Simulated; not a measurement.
# SrPb: from a guess to a relaxed structure, part 3 of 3

The task: take a trial cell of SrPb to zero force and stress.

DFT PBE, scalar-relativistic, plane waves, PAW. The steps go on from the part before.

## Step 4: Full relaxation

The end of the coarse run is the new start.

The input, input.yaml:

```yaml
crystal:
  lattice:
    - [5.7763700951, 0.0, 0.0]
    - [-2.8881850475, 5.002483244, 0.0]
    - [0.0, 0.0, 23.8]
  atoms:
    - { symbol: Sr, position: [0.3333333333, 0.6666666667, 0.2941176471] }
    - { symbol: Pb, position: [0.0, 0.0, 0.2941176471] }
  periodic: [true, true, false]
basis:
  ecutwfc: 420
kpoints:
  mp_grid: { grid: [12, 12, 1] }
hamiltonian:
  xc: pbe
scf:
  occupations: { method: gaussian, width: 0.1 }
output:
  forces: true
  stress: true
  eigenvalues: true
  write_density: true
  write_potential: true
  elf: true
  volumetric_format: npy
relax:
  adjacent_minimum: "off"
  f_tol: 0.01
  max_steps: 80
  cell: { stress_2d_tol: 0.02 }
```

On the command line:

```sh
dft run input.yaml --threads 1 --pin off --max-ram 2048MiB --backend cpu --events-out ev --progress --plain --runs-dir out
```

Output (excerpt; [...] marks lines left out):

```text
Warning: RAYON_NUM_THREADS=1 ignored (pool sized by the plan → 1); use --threads N
[...]
Pseudopotentials: kind: paw
Pseudopotential: Sr, paw, valence charge 10, recommended cutoff 420 eV (normal), Sr.paw
Pseudopotential: Pb, paw, valence charge 14, recommended cutoff 420 eV (normal), Pb.paw
Functional definition: PBE
[...]
Crystal: 2 atoms, lattice volume = 687.729 Å³
[...]
  cell:  # Å, volume = 678.0045 Å³
    - [5.735383923419135, -2.8662616462374458e-11, -1.6353598353894827e-84]
    - [-2.867691961684745, 4.966988178152166, 1.845511567376308e-83]
    - [-6.7380661971315355e-84, 8.391251914683429e-83, 23.8]
  atoms:
    - { symbol: Sr, position: [0.3333333333333333, 0.6666666666666666, 0.29411764709999993] }
    - { symbol: Pb, position: [-3.0814879110195774e-33, -3.7007434155248937e-17, 0.29411764709999993] }
```

Run time: 2.3 min. Hardware: 1 thread of Arm Neoverse V1, shared host; peak memory 0.72 GiB.

Relaxation path:

```
step  energy from step 1 (eV/cell)  largest force component (eV/Å)  area (Å²)
   1                        0.0000                          0.0000     28.896
   2                       -0.0006                          0.0000     28.799
   3                       -0.0015                          0.0000     28.488
   4                       -0.0014                          0.0000     28.488
```

Step 1 is the start. The plane-wave basis is chosen anew at step 4, where the geometry repeats and the energy can jump.

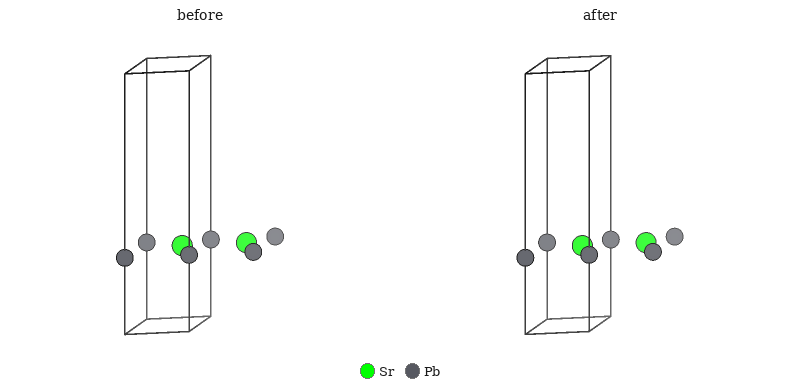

The sheet before (left) and after (right) the relaxation, at one scale.

```
                                                before           after
                                 a (Å)           5.776           5.735
                                 b (Å)           5.776           5.735
                                 γ (°)           120.0           120.0
                        area (Å²/atom)           14.45           14.24
thickness between outermost nuclei (Å)            0.00            0.00
                 shortest distance (Å)           3.335           3.311
                           layer group  p-6m2 (No. 78)  p-6m2 (No. 78)
```

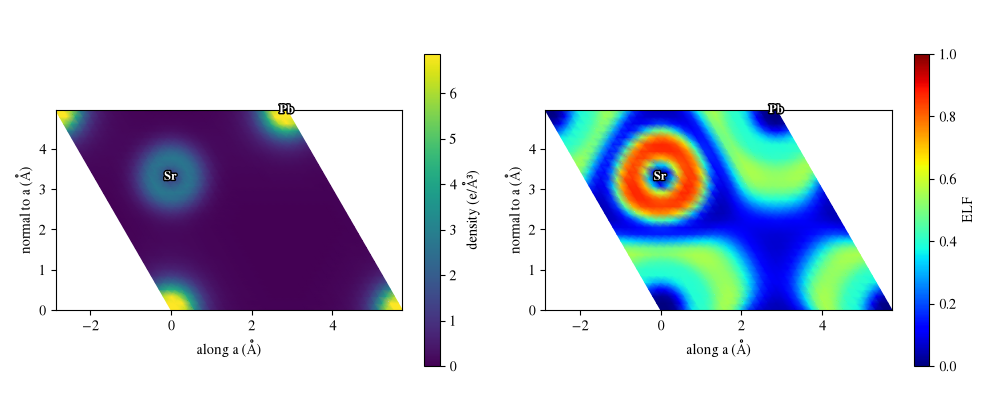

Density (left) and ELF (right) in a lattice plane of the grid's cell (edges 5.74 and 5.74 Å, at 0.294 of the third edge), which holds Sr and Pb. Only atoms in the plane are labelled; the density scale stops at 6.86 e/Å³. Both are smooth fields of the valence electrons: close to the nuclei they are not physical.

Maxima of ELF outside the ion cores: 0.56 beside Pb, off the lines to its neighbours, 1.7 Å from Pb.

## Step 5: Changed: ecutwfc 44.1 Ry, pseudopotentials.kind nc, pseudopotentials.accuracy standard, n_extra_bands 1

The input, input.yaml:

```yaml
crystal:
  lattice:
    - [5.7353839234, 0.0, 0.0]
    - [-2.8676919617, 4.9669881782, 0.0]
    - [0.0, 0.0, 23.8]
  atoms:
    - { symbol: Sr, position: [0.3333333333, 0.6666666667, 0.2941176471] }
    - { symbol: Pb, position: [0.0, 0.0, 0.2941176471] }
  periodic: [true, true, false]
basis:
  ecutwfc: "44.1 Ry"
kpoints:
  mp_grid: { grid: [12, 12, 1] }
hamiltonian:
  xc: pbe
  pseudopotentials: { kind: nc, accuracy: standard }
scf:
  occupations: { method: gaussian, width: 0.1 }
  n_extra_bands: 1
output:
  forces: true
  eigenvalues: true
  stress: true
```

On the command line:

```sh
dft run input.yaml --threads 1 --pin off --max-ram 2048MiB --backend cpu --events-out ev --progress --plain --runs-dir out
```

Output (excerpt; [...] marks lines left out):

```text
Warning: basis.ecutwfc = 600.0110667240353 eV is below the records' recommended 925.187132 eV, and the density's cutoff is lower with it unless basis.ecutrho_ratio is high enough to keep the records' density cutoff: compare with a run at a higher cutoff
Warning: RAYON_NUM_THREADS=1 ignored (pool sized by the plan → 1); use --threads N
scf.n_extra_bands = 1 over 12 filled bands (N_el = 24.0): the run solves 13 bands
[...]
Pseudopotentials: kind: nc
[...]
Entropy (-TS):   -0.071785 eV (-35.892 meV/atom)
Fermi energy:    -3.537279 eV
[...]
--- Forces (eV/Å), atoms counted from 1 ---
  atom   1  Sr    -0.00000000     0.00000000     0.00000000
  atom   2  Pb    -0.00000000    -0.00000000     0.00000000
[...]
--- 2D stress c σ (N/m, compression-positive) ---
       -0.008194       0.000000       0.000000
        0.000000      -0.008194       0.000000
        0.000000       0.000000       0.000000
  P = ½ c Tr σ = -0.0082 N/m
--- Band table (eV; the first three rows and the last of 19) ---
  k-point 0: bands = ["-39.9594", "-22.0495", "-21.8848", "-21.8848", "-19.9808", "-19.9488", "-19.9488", "-19.8685", "-19.8685", "-11.4456", "-3.7131", "-3.7131", "-3.6622"]
[...]
```

It took 47 s on 1 thread of Arm Neoverse V1, shared host; peak memory 0.8 GiB.

```
    run     ending   energy change  gap (eV)  force (eV/Å)  cycles     time
 step 4  converged               -      0.00          0.00       -  2.3 min
variant  converged  not comparable      0.00          0.00      10     47 s
```

After a change of potentials the difference of the totals has no physical meaning; pressure, gap, moments and forces, where computed, barely move. The cutoff is under what these potentials recommend, as the log warns, so basis error is mixed in.

## Step 6: Outcome

This closing draws on all 3 parts. Changes of volume or cell count from the first structure of part 1.

| quantity | value |
| --- | --- |
| symmetry at the end (tolerance 0.05 Å) | layer group p-6m2 (No. 78) |
| relaxed cell | a = 5.735 Å, b = 5.735 Å, γ = 120.0° |
| area | 14.24 Å²/atom |
| thickness between outermost nuclei | 0.00 Å |
| energy over the elements | +0.77 eV/atom |
| gap on the mesh | none (metal) |

**Reading.** The layer group p-6m2 (No. 78) is kept, and the area per atom grows by 21.3 % from the first guess. The formation energy is positive, so the separate elements lie lower. No finished test with a distortion of lower symmetry is shown, so the end may be a saddle point. Spin-orbit coupling is left out for Pb.
